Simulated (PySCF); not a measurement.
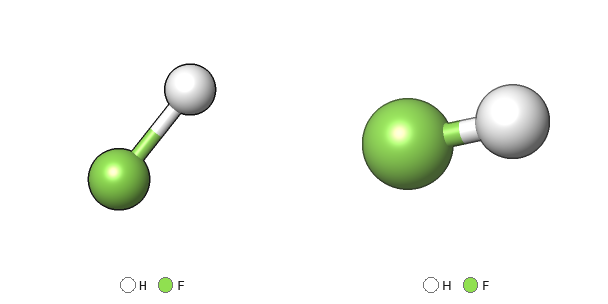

The same structure drawn twice, from different directions.

Computed geometry: PBE0-D4/def2-TZVP optimisation. No frequency run is at hand to confirm it as a minimum.

Description:

The molecule is HF. This geometry has C∞v symmetry.

The PBE0-D4/def2-TZVP relaxation behind this (2 atoms in its input) took 4.1 s on 4 threads of Intel Xeon at 2.5 GHz. The host was shared, so the time is rough.
